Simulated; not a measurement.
# AlP (model cell, started as NiAs type): phonons and vibrational spectra, part 2 of 2

Task: relax AlP (model cell, started as NiAs type), then find its harmonic phonons.

DFT PBE, scalar-relativistic, plane waves, PAW.

So far. Step 4 (Relaxing to small forces for the phonons): The forces vanish by symmetry and the pressure is 0.000 GPa, within the tolerances set. The cell now holds 16.24 Å³/atom. Step 5 (Modes at Γ): Before it was imposed, the acoustic sum rule was missed by 7.0e-5 eV/Å². Small misses are needed for a sound result but don't prove that mesh and cutoff are converged. The lowest optical mode is real, 178 cm⁻¹. The relaxed cell has a = 3.599, c = 5.790 Å (conventional setting).

The structure was built from a prototype and need not be the compound's stable phase.

### 6. Response at finite wavevector

Stability and thermal properties need the whole zone. Linear response on a 3×3×2 q mesh gives force constants as far as a supercell of that size would.

File input.yaml:

```yaml
crystal:
  lattice:
    - [3.5994988713, 3.0482e-06, 0.0]
    - [-1.7997520754, 3.1172559393, 0.0]
    - [0.0, 0.0, 5.78976816]
  atoms:
    - { symbol: Al, position: [0.0, 0.0, 0.0] }
    - { symbol: Al, position: [0.0, 0.0, 0.5] }
    - { symbol: P, position: [0.3333333333, 0.6666666667, 0.25] }
    - { symbol: P, position: [0.6666666667, 0.3333333333, 0.75] }
kpoints:
  mp_grid: { grid: [12, 12, 6] }
hamiltonian:
  xc: pbe
scf:
  occupations: { method: methfessel_paxton, width: 0.15 }
output:
  eigenvalues: true
phonons:
  method: dfpt
  qmesh: [3, 3, 2]
  temperatures: { t_max: 1000, t_step: 50 }
  qpath:
    path:
      - [[0.0, 0.0, 0.0], [0.5, 0.0, 0.0], [0.33333333, 0.33333333, 0.0], [0.0, 0.0, 0.0], [0.0, 0.0, 0.5], [0.5, 0.0, 0.5], [0.33333333, 0.33333333, 0.5], [0.0, 0.0, 0.5]]
      - [[0.5, 0.0, 0.5], [0.5, 0.0, 0.0]]
      - [[0.33333333, 0.33333333, 0.5], [0.33333333, 0.33333333, 0.0]]
    npoints: 10
```

Started as:

```bash
$ dft run input.yaml --threads 4 --pin off --max-ram 7168MiB --backend cpu --events-out ev --progress --plain --runs-dir out
```

Numbers of over 12 decimals in the logs are rounded to 6 here.

What it wrote:

```text
Warning: phonons: the dynamical matrix that this run interpolates holds no multipole term above the dipole-dipole one, and a site of this crystal is no centre of inversion, so its interpolated transverse optical and acoustic branches and sound speeds can stay off near Gamma, and the density of states and the thermodynamics with them. What a run solves at a wave vector of phonons.qpoints, Gamma apart, where the deck admits one, is free of this, and under fd what a larger phonons.supercell samples
[...]
Crystal: 4 atoms, lattice volume = 64.964 Å³
Basis set: ecut = 420 eV, 1243 PW (Γ), exchange–correlation on 50×50×80 points (8 copies of the dense FFT grid, shifted against one another)
Bands: 12, of which v1, the nominal top of the filled ones, is band 8 counted from 1 (7 counted from 0)
Symmetry: 24 space group operations
k-points: 76 of 864
[...]
SCF iter   1: F=—  HF=-2587.892535 eV  |F-HF|=—  |Δ(HF+E_count)|=         —  Δρ=1.88e-3  dr2=1.67e-3  ethr=1.77e-3  ⟨swp⟩=6.3  Hψ=6566  notcnv=0
[...]
SCF iter   9: F=-2587.893026 eV  HF=-2587.893026 eV  |F-HF|=0.00e0  |Δ(HF+E_count)|=  1.05e-11  S|Δr|=    0.00e0  Δρ=9.85e-9  dr2=9.08e-14  ethr=1.00e-12  ⟨swp⟩=6.8  Hψ=5284  notcnv=0
SCF 1 converged in 9 iterations: F = -2587.893026 eV  dr2 = 9.08e-14
[...]
SCF iter   3: F=-2587.893026 eV  HF=-2587.893026 eV  |F-HF|=4.55e-13  |Δ(HF+E_count)|=  3.18e-12  S|Δr|=    0.00e0  Δρ=7.68e-8  dr2=1.89e-12  ethr=1.00e-12  ⟨swp⟩=1.0  Hψ=2128  notcnv=0
SCF 2 converged in 3 iterations: F = -2587.893026 eV  dr2 = 1.89e-12
phonons: the bands overlap, so this run is a metal and interpolates without the dipole-dipole term. If the crystal is really an insulator or semiconductor, its LO-TO splitting is missing
NSCF: frozen V_eff on 76 k-points
[...]
DFPT response loops at q = (0, 0, 0) (fractional): preconditioner auto → Kerker (q_TF=auto, 2.160 Å⁻¹) (partly filled bands, converged f_vac=0.000); β = 1.00, the filter's whole step (`scf.mixing.beta` (0.50) is not read by the response loops under this deck's `scf.mixing.preconditioner`; to damp them name `kerker` or `kerker_dos`, under which they read `scf.mixing.beta`, and type it under 1.00, their step now; both keys bind the ground state too); Broyden in place of MSR1
[...]
SCF converged after 9 iterations
[...]
Free energy (F): -2587.893026 eV
[...]
Internal energy: -2587.893713 eV  (E = F + TS)
E sigma→0 (E₀):  -2587.893198 eV
Entropy (-TS):   0.000687 eV (0.172 meV/atom)
Fermi energy:    8.079169 eV
[...]
--- Band table (eV; the first three rows and the last of 76) ---
  k-point 0: bands = [... 4 lower, 7.6405, 7.8916, 7.8916, 8.6436, 10.7950, 11.1099, 13.2504, 13.2994]
  k-point 1: bands = [... 4 lower, 7.6756, 7.7461, 7.8969, 7.8969, 10.9466, 11.1298, 12.9151, 12.9151]
  k-point 2: bands = [... 4 lower, 7.7618, 7.7618, 7.8944, 7.8944, 11.0928, 11.1666, 12.4537, 12.4537]
  k-point 75: bands = [... 4 lower, 2.8656, 2.8656, 7.6172, 7.6172, 10.6162, 10.6162, 11.1140, 11.1140]
--- Phonons (Γ-DFPT): 4 representative perturbations + reference (Σ response iterations 12) ---
  ASR residual: 6.972e-5 → 0.000e0 eV/Å²; symmetrization residual: 3.388e-7 eV/Å²
  ASR residual per site (eV/Å²): 6.97e-5 6.97e-5 2.30e-6 2.30e-6
[...]
--- Phonons (arbitrary-q DFPT): 6 irreducible q on the 3×3×2 mesh ---
  q = [0.0000, 0.0000, 0.0000] (star 1, of the zone-centre solve; hermiticity 5.39e-8, symmetrization 1.68e-8): -0.00 0.00 0.00 177.62 177.62 220.05 257.14 257.14 308.90 310.81 310.81 421.15
  q = [0.0000, 0.0000, -0.5000] (star 1, 4 solved perturbations in 908 linear systems a pass and spin channel, the states on 436 of 864 k-point pairs; hermiticity 8.16e-8, symmetrization 5.16e-8): 103.50 103.50 103.50 103.50 218.58 218.58 306.64 306.64 306.64 306.64 341.48 341.48
[...]
sum rule: each row above includes the acoustic sum rule's correction from the zone centre's row sums; it moved no ω² by more than (0.84 cm⁻¹)²
  mesh force constants: q→R imaginary residual 1.77e-16; ASR residual 6.972e-5 → 0.000e0 eV/Å²; symmetrization residual 7.105e-15 eV/Å²
  interpolated dispersion: 93 rows × 12 modes
  density of states and harmonic sums: on the 21×21×12 q-mesh, interpolated from the force constants of a 3×3×2 supercell (no non-analytic term)
  largest difference from the sums on the solved wave vectors: F 3.33e-2 eV, S 4.77e-5 and C_V 1.43e-5 eV/K
  zero-point energy: 0.181083 eV/cell   skipped modes (ω ≤ 0): 3   left out of the sums: 4.72e-5 of the cell's modes: C_V's classical limit lies that fraction below 3 k_B per atom; for a crystal, a wire or a layer, F and S can be off by more, and a phonons.interpolated_qmesh denser along its periods is the remedy for the sampling
```

It took 90 s on 4 threads of AMD EPYC 9R45, shared host; peak memory 1.8 GiB.

This step gave:

```yaml
sum_rule_residual_before_enforcement: 6.97e-5 eV/Å²
lowest_frequency_on_the_path: 0 cm⁻¹
highest_frequency_on_the_path_or_at_a_solved_wavevector: 421.1 cm⁻¹
mean_frequency: 243.4 cm⁻¹
debye_temperature_second_moment: 477 K
logarithmic_mean_frequency: 227.8 cm⁻¹
lowest_mode_on_the_q_mesh_acoustic_modes_at_gamma_apart: 98.27 cm⁻¹
zero_point_energy_per_atom: 45.27 meV
heat_capacity_at_300_k: 22.09 J/(mol atoms K)
vibrational_entropy_at_300_k: 24.24 J/(mol atoms K)
```

Frequencies (cm⁻¹) solved at each irreducible wavevector; negative means imaginary. Frequencies by wavevector, by row:

```tsv
q in reciprocal lattice units	star	mode 1	mode 2	mode 3	mode 4	mode 10	mode 11	mode 12
0 0 0	1	0	0	0	177.6	310.8	310.8	421.1
0 0 -0.5	1	103.5	103.5	103.5	103.5	306.6	341.5	341.5
0 0.3333 0	6	98.3	110.2	174.1	206.1	332.1	359.7	384.4
0 0.3333 -0.5	6	149.8	149.8	159.3	159.3	299.7	341.4	341.4
0.3333 0.3333 0	2	162	175	179.9	179.9	324.4	324.4	347.4
0.3333 0.3333 -0.5	2	134.3	134.3	202.1	202.1	325	357	357
```

Interpolated from a 3×3×2 q mesh. The phonon branches at the labelled points (cm⁻¹):

```tsv
point	branch 1	branch 2	branch 3	branch 4	branch 9	branch 10	branch 11	branch 12
Γ	0	0	0	178	309	311	311	421
M	98	120	184	214	304	335	337	388
K	162	175	180	180	316	324	324	347
Γ	0	0	0	178	309	311	311	421
A	104	104	104	104	307	307	342	342
L	163	163	184	184	299	299	354	354
H	134	134	202	202	325	325	357	357
A	104	104	104	104	307	307	342	342
jump to L	163	163	184	184	299	299	354	354
M	98	120	184	214	304	335	337	388
jump to H	134	134	202	202	325	325	357	357
K	162	175	180	180	316	324	324	347
```

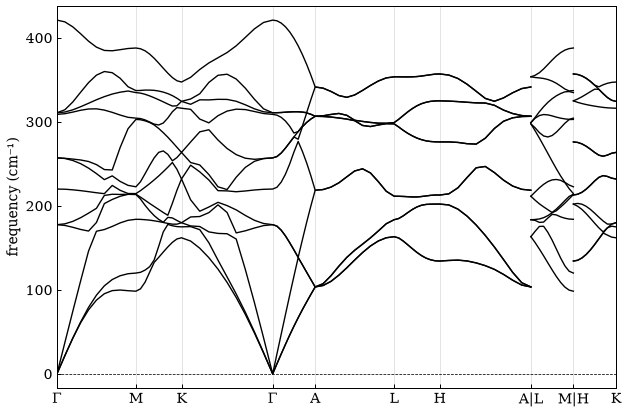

Phonon branches along the path.

The phonon density of states has structure finer than the step of the table below, so its rows give means over 20 cm⁻¹, whole bins alone (the curve runs from 2.5 to 422 cm⁻¹). Peaks (cm⁻¹: height): 132.5: 0.0446, 197.5: 0.0554, 217.5: 0.0615, 277.5: 0.0650, 322.5: 0.0656, 352.5: 0.0746.

Tetrahedra on a 21×21×12 mesh, mean over bins of 5 cm-1. Interpolated from a 3×3×2 q mesh. Table of phonon density of states by wavenumber; means over each step:

```tsv
wavenumber (cm⁻¹)	phonon density of states (1/cm⁻¹/cell)
20	2.3e-4
40	0.00109
60	0.00279
80	0.00603
100	0.0149
120	0.0321
140	0.0371
160	0.0374
180	0.0490
200	0.0439
220	0.0495
240	0.0318
260	0.0373
280	0.0500
300	0.0432
320	0.0571
340	0.0487
360	0.0385
380	0.0154
400	0.00326
```

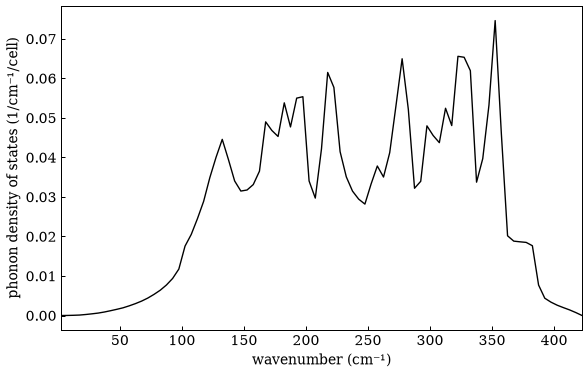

Phonon density of states, plotted against wavenumber.

The partial phonon density of states has structure finer than the step of the table below, so its rows give means over 25 cm⁻¹, whole bins alone (the curve runs from -10 to 444 cm⁻¹). Peaks (cm⁻¹: height): Al 132.7: 0.0257, 169.8: 0.0336, 195.5: 0.0356, 218.3: 0.0258, 275.4: 0.0348, 323.9: 0.0215, 355.3: 0.0208; P 218.3: 0.0355, 323.9: 0.0426, 352.5: 0.0454.

Phonopy on the run's constants, 19x19x9 mesh, Gaussian sigma 3.2 cm-1. Interpolated from a 3×3×2 q mesh. Table of partial phonon density of states by wavenumber; means over each step; values in 1/cm⁻¹/cell:

```tsv
wavenumber (cm⁻¹)	Al	P
25	2.0e-4	2.2e-4
50	9.3e-4	0.00100
75	0.00253	0.00251
100	0.00857	0.00657
125	0.0219	0.0137
150	0.0208	0.0131
175	0.0301	0.0170
200	0.0262	0.0184
225	0.0202	0.0255
250	0.0154	0.0169
275	0.0266	0.0219
300	0.0161	0.0269
325	0.0199	0.0373
350	0.0163	0.0317
375	0.0109	0.00670
400	0.00314	5.1e-4
425	3.5e-4	7.2e-6
```

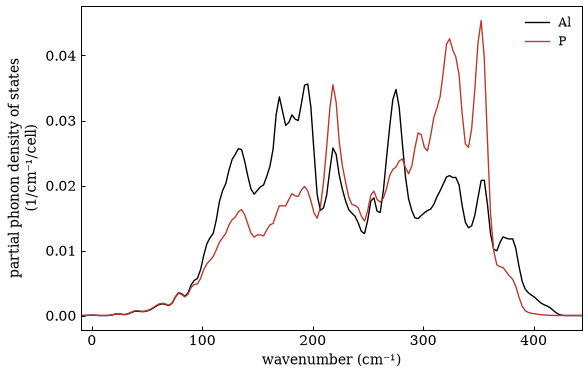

Partial phonon density of states against wavenumber.

Harmonic thermodynamic functions per atom, from the density of states. Interpolated from a 3×3×2 q mesh. Thermodynamic functions, by row:

```tsv
T (K)	F_vib (meV/atom)	S (J/mol-atom/K)	C_V (J/mol-atom/K)
0	45.27	0	0
50	45.16	0.94	2.828
100	43.65	5.289	10.57
200	32.6	15.81	19.2
300	11.65	24.24	22.09
400	-16.99	30.78	23.27
500	-51.71	36.04	23.85
600	-91.39	40.42	24.18
700	-135.3	44.16	24.38
800	-182.8	47.43	24.51
900	-233.4	50.32	24.6
1000	-287	52.91	24.66
```

Harmonic mean-square displacement, third of the trace. Interpolated from a 3×3×2 q mesh. Mean square displacements, by row:

```tsv
T (K)	Al1 U_eq (Å²)	Al2 U_eq (Å²)	P3 U_eq (Å²)	P4 U_eq (Å²)
0	0.00314	0.00314	0.00246	0.00246
100	0.00396	0.00396	0.00305	0.00305
300	0.00856	0.00856	0.00633	0.00633
600	0.01639	0.01639	0.01204	0.01204
```

Symmetry leaves 6 wavevectors to solve. The lowest mode among them, the acoustic zeros apart, lies at q = (0, 0.333, 0) and is real, 98.3 cm⁻¹.

### 7. What came out

- space group after relaxation (within 0.01 Å): P6_3/mmc
- volume per atom: 16.2 Å³
- electronic character: no gap on this mesh
- highest optical mode at the zone centre (no LO-TO term): 421 cm⁻¹
- lowest optical zone-centre mode: 178 cm⁻¹
- lowest mode on the q mesh (acoustic modes at Γ apart): 98.3 cm⁻¹
- highest frequency on the path or at a solved wavevector: 421 cm⁻¹
- zero-point energy per atom: 45.3 meV
- heat capacity at 300 K: 22.1 J/(mol atoms K)
- vibrational entropy at 300 K: 24.2 J/(mol atoms K)
- Debye temperature (second moment): 477 K
- imaginary modes on the 3×3×2 q mesh: none

The structure is a minimum as far as tested: no mode is imaginary at the 6 irreducible wavevectors of the 3×3×2 mesh, and the softest away from the acoustic zeros lies at 98 cm⁻¹. The optical modes at Γ span 178 to 421 cm⁻¹. The highest mode in this list at Γ, 421.1 cm⁻¹, is mostly motion of Al (100 % of the kinetic energy). With no gap, or one that is small against the smearing, the frequencies hang on the k mesh and the smearing, most of all near Kohn anomalies. The starting cell was built on a prototype and not taken from a measurement, so the phase need not exist. These are harmonic frequencies at zero temperature: anharmonic shifts, linewidths and thermal expansion are left out.

[Logs are printed without paths, hosts, clocks, repeated set-up lines and the standing remarks that a program may print on its own settings, such as how far it seeks lower states.]

[Hosts, paths, dates, database ids (printed as entryN), source tags and the programs' standing remarks are cut or masked in the printed files.]
